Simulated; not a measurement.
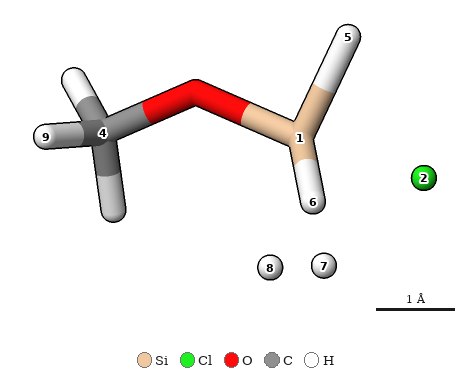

**Figure 1.** The input geometry (stick view, seen at a tilt; atoms are numbered from 1 in the order of the input).

Geometry relaxation of CH$_{7}$ClOSi

- system: CH$_{7}$ClOSi
- method: RKS PBE0-D4/def2-SVP

The input holds or restrains some coordinates. It belongs to a series of runs on one base structure; here: pulled along the bonds that form and break, towards end A. Figures and captions count atoms from 1; the log counts them from 0 in places.

## The input
```yaml
crystal:
  periodic: [false, false, false]
  atoms:
    - { symbol: Si, position_ang: [1.1692, -0.1508, -0.2844] }
    - { symbol: Cl, position_ang: [0.9969, -2.5656, 0.2935] }
    - { symbol: O, position_ang: [-0.2368, 0.3582, -0.8551] }
    - { symbol: C, position_ang: [-1.414, 0.8794, -0.3178] }
    - { symbol: H, position_ang: [1.7458, -0.4455, -1.5931] }
    - { symbol: H, position_ang: [2.1442, 0.5899, 0.4992] }
    - { symbol: H, position_ang: [0.391, -1.349, 1.4108] }
    - { symbol: H, position_ang: [0.3926, -0.3717, 1.4127] }
    - { symbol: H, position_ang: [-1.353, 1.9691, -0.2904] }
    - { symbol: H, position_ang: [-1.5961, 0.5038, 0.6916] }
    - { symbol: H, position_ang: [-2.2396, 0.5822, -0.9668] }
basis:
  gaussian: { orbitals: def2-SVP }
hamiltonian:
  xc: pbe0
  dispersion: d4
relax:
  f_tol: 0.15
  max_steps: 25
  restrain:
    - { distance: [0, 7], at: 2.72, k: 30.0 }
    - { distance: [6, 1], at: 2.63, k: 30.0 }
    - { distance: [0, 1], at: 2.13, k: 30.0 }
    - { distance: [6, 7], at: 0.62, k: 30.0 }
```

Run on 2 threads of Arm Neoverse V2, 24 GiB of memory available, shared host.

Launched with:
```bash
dft run input.yaml --threads 2 --pin off --max-ram 3072MiB --backend cpu --events-out ev --progress --plain --runs-dir out
```

## What the program printed
```
The last accepted step is kept in [file] (removed where the run ends without a failure and the disk answers)
Engine: dft, aarch64-unknown-linux-gnu
Functional definition: PBE0
  parameter a = 0.25
  parameter kappa = 0.804
  parameter beta = 0.06672455060314922
  exchange = (1 - a)*pbe_x(kappa = kappa, mu = beta*pi^2/3) + a*exact_x
  correlation = pbe_c(beta = beta)
1031 factors; integrals over basis functions are off by at most 4.6e-4 eV
mean field evaluation 1: about -23573.9117 eV, gradient 4.1e1 eV
mean field evaluation 2: about -23568.1928 eV, gradient 6.8e1 eV
mean field evaluation 4: about -23577.3599 eV, gradient 2.8e0 eV
mean field evaluation 8: about -23577.3919 eV, gradient 1.7e-1 eV
mean field evaluation 16: about -23577.3920 eV, gradient 5.9e-5 eV
mean field -23577.39197837 eV, -866.4531738749 hartree, gradient 5.9e-5 eV, S^2 0.000000; 0 other end points of the search recorded, 0 dependent functions left out
the calculation of the forces begins
reference -23577.39200493 eV, -866.4531748509 hartree; 26, 26 occupied and 73, 73 virtual orbitals, 1031 factors
relax step   1: F+E_penalty+E_count = -23577.59152761 eV  Δ(F+E_penalty+E_count) = +0.000e0 eV  max|allowed force component| = 2.725e0 eV/Å  E_restraint = 25.81590532 eV  max|allowed force component, restraints' pulls added| = 3.103e1 eV/Å  Δτ_max = 0.0000 Å  (25 SCF iters, accepted)
  distance Si 0 - H 7 = 1.8794 Å
  distance H 6 - Cl 1 = 1.7594 Å
  distance Si 0 - Cl 1 = 2.4890 Å
  distance H 6 - H 7 = 0.9773 Å
these checks for a lower state are left out or cut short: starts, cluster_reference, orbital_swaps, neighbouring_geometries, increment
1031 factors; integrals over basis functions are off by at most 4.1e-4 eV
mean field -23578.16506453 eV, -866.4815842672 hartree, gradient 1.1e-5 eV, S^2 0.000000; 0 other end points of the search recorded, 0 dependent functions left out
[... from here on the field's lines of each further geometry are left out, up to the last ...]
relax step   2: F+E_penalty+E_count = -23578.35049186 eV  Δ(F+E_penalty+E_count) = -7.590e-1 eV  max|allowed force component| = 2.260e0 eV/Å  E_restraint = 11.07098876 eV  max|allowed force component, restraints' pulls added| = 1.567e1 eV/Å  Δτ_max = 0.1949 Å  (33 SCF iters, accepted)
relax step   3: F+E_penalty+E_count = -23578.60344809 eV  Δ(F+E_penalty+E_count) = -2.530e-1 eV  max|allowed force component| = 4.945e0 eV/Å  E_restraint = 2.61320189 eV  max|allowed force component, restraints' pulls added| = 8.571e0 eV/Å  Δτ_max = 0.1946 Å  (29 SCF iters, accepted)
relax step   4: F+E_penalty+E_count = -23579.25544646 eV  Δ(F+E_penalty+E_count) = -6.520e-1 eV  max|allowed force component| = 4.528e0 eV/Å  E_restraint = 0.11954899 eV  max|allowed force component, restraints' pulls added| = 3.164e0 eV/Å  Δτ_max = 0.1952 Å  (28 SCF iters, accepted)
relax step   5: F+E_penalty+E_count = -23579.63256421 eV  Δ(F+E_penalty+E_count) = -3.771e-1 eV  max|allowed force component| = 1.916e0 eV/Å  E_restraint = 0.14406639 eV  max|allowed force component, restraints' pulls added| = 9.054e-1 eV/Å  Δτ_max = 0.1919 Å  (28 SCF iters, accepted)
relax step   6: F+E_penalty+E_count = -23579.64567093 eV  Δ(F+E_penalty+E_count) = -1.311e-2 eV  max|allowed force component| = 1.141e0 eV/Å  E_restraint = 0.18680174 eV  max|allowed force component, restraints' pulls added| = 2.148e0 eV/Å  Δτ_max = 0.1923 Å  (27 SCF iters, rejected (line search))
relax step   7: F+E_penalty+E_count = -23579.64032976 eV  Δ(F+E_penalty+E_count) = -7.766e-3 eV  max|allowed force component| = 2.443e0 eV/Å  E_restraint = 0.11084297 eV  max|allowed force component, restraints' pulls added| = 1.814e-1 eV/Å  Δτ_max = 0.0962 Å  (27 SCF iters, accepted)
relax step   8: F+E_penalty+E_count = -23579.65287364 eV  Δ(F+E_penalty+E_count) = -1.254e-2 eV  max|allowed force component| = 2.468e0 eV/Å  E_restraint = 0.10986357 eV  max|allowed force component, restraints' pulls added| = 1.295e-1 eV/Å  Δτ_max = 0.1000 Å  (24 SCF iters, accepted)
relax step   9: F+E_penalty+E_count = -23579.67062429 eV  Δ(F+E_penalty+E_count) = -1.775e-2 eV  max|allowed force component| = 2.265e0 eV/Å  E_restraint = 0.12091401 eV  max|allowed force component, restraints' pulls added| = 3.830e-1 eV/Å  Δτ_max = 0.1495 Å  (26 SCF iters, accepted)
relax step  10: F+E_penalty+E_count = -23579.68515913 eV  Δ(F+E_penalty+E_count) = -1.453e-2 eV  max|allowed force component| = 2.424e0 eV/Å  E_restraint = 0.11207946 eV  max|allowed force component, restraints' pulls added| = 1.553e-1 eV/Å  Δτ_max = 0.2000 Å  (26 SCF iters, accepted)
relax step  11: F+E_penalty+E_count = -23579.69878881 eV  Δ(F+E_penalty+E_count) = -1.363e-2 eV  max|allowed force component| = 2.455e0 eV/Å  E_restraint = 0.11014940 eV  max|allowed force component, restraints' pulls added| = 1.311e-1 eV/Å  Δτ_max = 0.2000 Å  (26 SCF iters, accepted)
relax step  12: F+E_penalty+E_count = -23579.70057407 eV  Δ(F+E_penalty+E_count) = -1.785e-3 eV  max|allowed force component| = 2.343e0 eV/Å  E_restraint = 0.11398930 eV  max|allowed force component, restraints' pulls added| = 4.900e-1 eV/Å  Δτ_max = 0.1950 Å  (26 SCF iters, rejected (line search))
relax step  13: F+E_penalty+E_count = -23579.70574430 eV  Δ(F+E_penalty+E_count) = -6.955e-3 eV  max|allowed force component| = 2.438e0 eV/Å  E_restraint = 0.10984255 eV  max|allowed force component, restraints' pulls added| = 5.408e-2 eV/Å  Δτ_max = 0.0951 Å  (24 SCF iters, accepted)
the calculation of the forces begins
reference -23579.51822640 eV, -866.5313120489 hartree; 26, 26 occupied and 73, 73 virtual orbitals, 1032 factors
relax step  14: F+E_penalty+E_count = -23579.71039205 eV  Δ(F+E_penalty+E_count) = -4.648e-3 eV  max|allowed force component| = 2.422e0 eV/Å  E_restraint = 0.11087540 eV  max|allowed force component, restraints' pulls added| = 1.169e-1 eV/Å  Δτ_max = 0.0975 Å  (27 SCF iters, accepted)
```

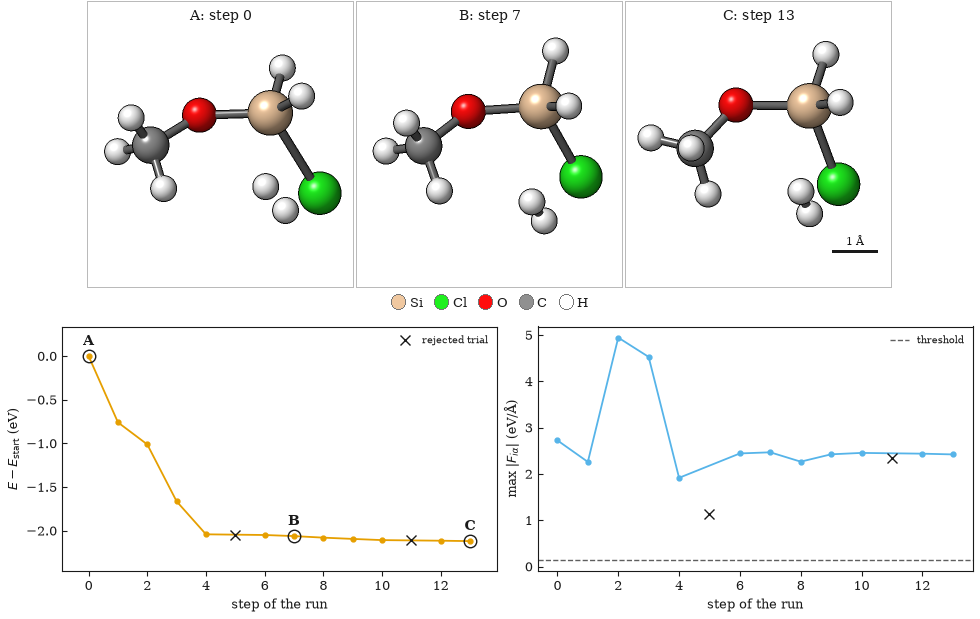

**Figure 2.** Frames of the restrained relaxation (ball-and-stick view, seen at a tilt) above the curves, on which the letters mark them (the first geometry is step 0 here and step 1 in the log).

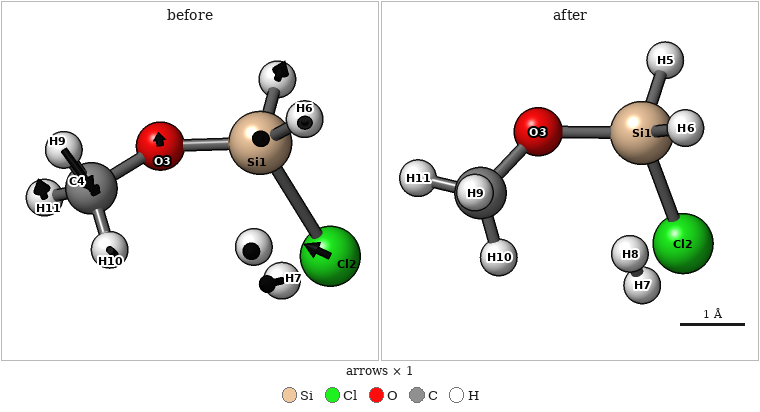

**Figure 3.** Before (left) and after (right) the restrained relaxation, at one scale (ball-and-stick view, seen at a tilt). The black arrows give the displacements, at true length. H7 moves most after the best rigid fit: 0.94 Å. Largest moves by element: H 0.94 Å, Cl 0.48 Å, Si 0.41 Å, O 0.23 Å, C 0.21 Å. Among the contacts that change: Si1–Cl2 2.489 → 2.111 Å, H7–H8 0.977 → 0.703 Å, Si1–O3 1.601 → 1.643 Å, Si1–H6 1.454 → 1.487 Å. New bonds form: H7–H8 (0.98 → 0.70 Å). Among the angles that change: Cl2–Si1–H5 92.3° → 107.2°, O3–Si1–H6 128.3° → 114.0°, O3–Si1–H5 95.2° → 106.0°. After 13 geometry steps the energy has fallen by 2.119 eV. Largest force component: 2.7 eV/Å at the start, 2.4 eV/Å at the end. The line search rejected the trial steps at points 5, 11 (counted from 0) and went back. (Atoms are counted from 1 in the order of the input.)

```
  distance Si 0 - H 7 = 2.7304 Å
  distance H 6 - Cl 1 = 2.6350 Å
  distance Si 0 - Cl 1 = 2.1112 Å
  distance H 6 - H 7 = 0.7031 Å
1032 factors; integrals over basis functions are off by at most 5.9e-4 eV
mean field -23579.51820039 eV, -866.5313110928 hartree, gradient 6.7e-6 eV, S^2 0.000000; 1 other end points of the search recorded, 0 dependent functions left out
the calculation of the forces begins
reference -23579.51822640 eV, -866.5313120489 hartree; 26, 26 occupied and 73, 73 virtual orbitals, 1032 factors
Total energy: -23579.71041806 eV, -866.5383749621 hartree
Atom 0 at     1.221161    -0.330546    -0.635426 Å, force    -0.018312    -0.531195    -0.129412 eV/Å
Atom 1 at     0.745429    -2.284239     0.007800 Å, force     0.150011     0.471493    -0.253727 eV/Å
Atom 2 at    -0.147529     0.488205    -1.030032 Å, force    -0.028008    -0.039203     0.064450 eV/Å
Atom 3 at    -1.352064     0.669675    -0.334151 Å, force    -0.038238     0.019266     0.056594 eV/Å
Atom 4 at     1.996751    -0.459349    -1.891717 Å, force    -0.002651    -0.004376    -0.000423 eV/Å
Atom 5 at     2.031361     0.323846     0.425598 Å, force    -0.013273    -0.024589    -0.004618 eV/Å
Atom 6 at     0.211686    -0.634294     1.991756 Å, force    -0.563452    -2.299749     0.321972 eV/Å
Atom 7 at     0.364318     0.049158     1.929050 Å, force     0.443292     2.422006     0.040746 eV/Å
Atom 8 at    -1.266540     1.485453     0.410858 Å, force    -0.027723    -0.116908    -0.091446 eV/Å
Atom 9 at    -1.671045    -0.252673     0.188951 Å, force     0.043312     0.114444    -0.084880 eV/Å
Atom 10 at    -2.133327     0.944763    -1.062488 Å, force     0.055042    -0.011190     0.080743 eV/Å
Dipole moment:    -0.120756     0.281520     0.115016 e Å
```

## Trajectory as extended XYZ (Å, eV, eV/Å), 10 of the 14 frames kept, from step=1 to step=14
```
11
Properties=species:S:1:pos:R:3:forces:R:3 step=1 energy=-23577.59153
Si    1.1692   -0.1508   -0.2844    0.4599  -2.7250  -0.2525
Cl    0.9969   -2.5656    0.2935    0.4185   0.7527  -0.5893
O    -0.2368    0.3582   -0.8551   -1.0909   0.6689  -0.0772
C    -1.4140    0.8794   -0.3178    0.1939  -0.0897  -0.0900
H     1.7458   -0.4455   -1.5931    0.6239  -0.2354  -0.3084
H     2.1442    0.5899    0.4992    0.2509   0.3744   0.5845
H     0.3910   -1.3490    1.4108    0.1378   2.2517  -0.3165
H     0.3926   -0.3717    1.4127   -0.4736  -1.2274   0.7380
H    -1.3530    1.9691   -0.2904   -0.1039   0.3560   0.0585
H    -1.5961    0.5038    0.6916   -0.1350  -0.0985   0.3582
H    -2.2396    0.5822   -0.9668   -0.2814  -0.0276  -0.1053
11
Properties=species:S:1:pos:R:3:forces:R:3 step=2 energy=-23578.35049
Si    1.2141   -0.2205   -0.3837   -0.6778  -2.1197   1.5315
Cl    1.0627   -2.5793    0.1644    0.4733   1.7649  -0.8135
O    -0.2324    0.3549   -0.8608   -0.1619   0.2107   0.3884
C    -1.4101    0.8780   -0.3157    0.2556  -0.1499  -0.1412
H     1.7614   -0.4528   -1.6203    1.4408  -0.3609  -2.2604
H     2.1406    0.5825    0.4959   -0.5053  -0.3269   0.0900
H     0.3374   -1.1895    1.5091   -0.1172   0.0073   0.1800
H     0.3178   -0.4297    1.5729   -0.3831   0.8170   0.7119
H    -1.3536    1.9712   -0.2895   -0.0509   0.2432   0.0542
H    -1.5969    0.5026    0.6947   -0.1135  -0.0806   0.2709
H    -2.2408    0.5825   -0.9666   -0.1599  -0.0051  -0.0118
11
Properties=species:S:1:pos:R:3:forces:R:3 step=4 energy=-23579.25545
Si    1.2638   -0.3777   -0.5160   -0.9648   0.2198   0.4169
Cl    1.2001   -2.4805   -0.1092   -0.0404   0.9953   0.1540
O    -0.2060    0.3335   -0.8473    0.4543  -0.3864   0.1988
C    -1.3891    0.8649   -0.3143    0.3407  -0.2212  -0.0670
H     1.8712   -0.4534   -1.8090    0.6368   0.1638  -0.9252
H     2.0773    0.4915    0.4541   -0.4038  -0.7734  -0.2386
H     0.1970   -1.0393    1.7835    0.1789  -4.4529  -0.7238
H     0.1634   -0.3857    1.9079   -0.3162   4.5276   1.0353
H    -1.3450    1.9673   -0.2883    0.0806  -0.0332   0.0211
H    -1.5980    0.4996    0.7022   -0.0189  -0.0231   0.0858
H    -2.2345    0.5798   -0.9632    0.0529  -0.0163   0.0425
11
Properties=species:S:1:pos:R:3:forces:R:3 step=5 energy=-23579.63256
Si    1.2650   -0.3660   -0.6153   -0.4635  -0.1603   0.1281
Cl    1.1591   -2.4005   -0.0520    0.0317   0.5408  -0.3277
O    -0.2049    0.3237   -0.8945    0.3284  -0.2442  -0.1090
C    -1.3659    0.8346   -0.3104    0.1247  -0.0412  -0.0072
H     1.9523   -0.3270   -1.9286    0.0431  -0.0416   0.0547
H     2.0272    0.3408    0.4605   -0.0423  -0.0937  -0.1109
H     0.1151   -1.0347    1.9543   -0.0905  -1.7983   0.2513
H     0.1433   -0.3247    1.8808   -0.0136   1.9164   0.0687
H    -1.3169    1.9370   -0.2687    0.0181  -0.0443   0.0255
H    -1.5422    0.4564    0.7102    0.0263  -0.0271  -0.0262
H    -2.2319    0.5605   -0.9361    0.0377  -0.0065   0.0527
11
Properties=species:S:1:pos:R:3:forces:R:3 step=7 energy=-23579.64033
Si    1.2374   -0.3542   -0.6077    0.0514  -0.5597  -0.0922
Cl    1.0818   -2.3952   -0.0883    0.0359   0.5091  -0.2021
O    -0.2122    0.3176   -0.9497   -0.0955   0.0938  -0.1339
C    -1.3576    0.8138   -0.3195    0.0880  -0.1386   0.1814
H     1.9928   -0.3326   -1.8813    0.0174   0.0112  -0.0127
H     1.9860    0.3298    0.4798   -0.0356   0.0095   0.0277
H     0.1517   -0.9688    1.9220   -0.0911  -2.3696   0.1489
H     0.1693   -0.2659    1.9019   -0.0144   2.4430   0.1887
H    -1.3007    1.9111   -0.2065    0.0307  -0.0606  -0.0418
H    -1.5067    0.3722    0.6802   -0.0348   0.0320  -0.0418
H    -2.2417    0.5721   -0.9308    0.0480   0.0300  -0.0223
11
Properties=species:S:1:pos:R:3:forces:R:3 step=8 energy=-23579.65287
Si    1.2268   -0.3481   -0.6155    0.0975  -0.6220  -0.1045
Cl    1.0153   -2.3811   -0.0882    0.0725   0.4937  -0.2026
O    -0.2117    0.3318   -0.9860   -0.1075   0.0913  -0.0823
C    -1.3556    0.7910   -0.3244   -0.0087  -0.0232   0.1089
H     2.0112   -0.3381   -1.8724   -0.0018   0.0077  -0.0040
H     1.9588    0.3300    0.4854   -0.0153   0.0218   0.0215
H     0.1710   -0.9281    1.9410   -0.2300  -2.3950   0.1601
H     0.2273   -0.2279    1.9215    0.1156   2.4676   0.1970
H    -1.2843    1.8793   -0.1374   -0.0014  -0.1168  -0.0087
H    -1.5240    0.2814    0.6420    0.0091   0.0480  -0.1295
H    -2.2347    0.6097   -0.9658    0.0700   0.0269   0.0440
11
Properties=species:S:1:pos:R:3:forces:R:3 step=10 energy=-23579.68516
Si    1.2162   -0.3294   -0.6363   -0.0295  -0.6551  -0.1335
Cl    0.8491   -2.3194   -0.0404    0.1522   0.4469  -0.2486
O    -0.1889    0.4014   -1.0566   -0.1049   0.0669   0.0216
C    -1.3498    0.7305   -0.3435   -0.0880   0.0999   0.0505
H     2.0213   -0.3903   -1.8786    0.0153   0.0024   0.0195
H     1.9439    0.3471    0.4665    0.0308   0.0279   0.0069
H     0.2124   -0.8100    2.0234   -0.4710  -2.3032   0.3782
H     0.3395   -0.1233    1.9412    0.3485   2.4241   0.0082
H    -1.2533    1.7307    0.1249   -0.0148  -0.1553  -0.0504
H    -1.5925   -0.0011    0.4498    0.0627   0.0337  -0.1364
H    -2.1976    0.7637   -1.0503    0.0987   0.0118   0.0841
11
Properties=species:S:1:pos:R:3:forces:R:3 step=11 energy=-23579.69879
Si    1.2085   -0.3316   -0.6402    0.0210  -0.5051  -0.0903
Cl    0.7931   -2.3005   -0.0070    0.1161   0.4646  -0.2748
O    -0.1704    0.4568   -1.0544    0.0119   0.0124  -0.0537
C    -1.3525    0.7087   -0.3461    0.0114  -0.1311   0.0374
H     2.0138   -0.4323   -1.8783   -0.0104  -0.0113  -0.0322
H     1.9732    0.3461    0.4383    0.0090  -0.0146   0.0196
H     0.2217   -0.7333    2.0318   -0.5463  -2.3196   0.4109
H     0.3674   -0.0520    1.9421    0.4216   2.4546  -0.0340
H    -1.2654    1.6182    0.2716    0.0256   0.0075   0.0320
H    -1.6178   -0.1389    0.3071   -0.0660   0.0257   0.0107
H    -2.1715    0.8589   -1.0648    0.0063   0.0168  -0.0256
11
Properties=species:S:1:pos:R:3:forces:R:3 step=13 energy=-23579.70574
Si    1.2184   -0.3285   -0.6416   -0.0469  -0.5415  -0.0751
Cl    0.7654   -2.2872    0.0011    0.1479   0.4530  -0.2807
O    -0.1586    0.4713   -1.0453   -0.0104  -0.0244   0.0259
C    -1.3507    0.6860   -0.3386   -0.0067   0.0077   0.0286
H     2.0083   -0.4428   -1.8895   -0.0047  -0.0048  -0.0072
H     2.0024    0.3310    0.4355    0.0020  -0.0050  -0.0152
H     0.2113   -0.6827    2.0145   -0.5638  -2.3029   0.3928
H     0.3635   -0.0018    1.9299    0.4428   2.4379  -0.0197
H    -1.2617    1.5532    0.3409   -0.0038  -0.0541  -0.0189
H    -1.6455   -0.1964    0.2564    0.0159   0.0300  -0.0520
H    -2.1526    0.8978   -1.0630    0.0279   0.0041   0.0214
11
Properties=species:S:1:pos:R:3:forces:R:3 step=14 energy=-23579.71039
Si    1.2212   -0.3305   -0.6354   -0.0183  -0.5312  -0.1294
Cl    0.7454   -2.2842    0.0078    0.1500   0.4715  -0.2537
O    -0.1475    0.4882   -1.0300   -0.0280  -0.0392   0.0644
C    -1.3521    0.6697   -0.3342   -0.0382   0.0193   0.0566
H     1.9968   -0.4593   -1.8917   -0.0027  -0.0044  -0.0004
H     2.0314    0.3238    0.4256   -0.0133  -0.0246  -0.0046
H     0.2117   -0.6343    1.9918   -0.5635  -2.2997   0.3220
H     0.3643    0.0492    1.9290    0.4433   2.4220   0.0407
H    -1.2665    1.4855    0.4109   -0.0277  -0.1169  -0.0914
H    -1.6710   -0.2527    0.1890    0.0433   0.1144  -0.0849
H    -2.1333    0.9448   -1.0625    0.0550  -0.0112   0.0807
```

## Results in brief

- outcome: converged under the restraints of the input
- total energy: −23579.7104 eV
- mean-field energy: −23579.5182 eV
- largest force (length of the vector) at the end, held atoms and coordinates included: 2.463 eV/Å
- wall time: 30 s (CPU time 59 s)
- peak memory: 0.2 GiB
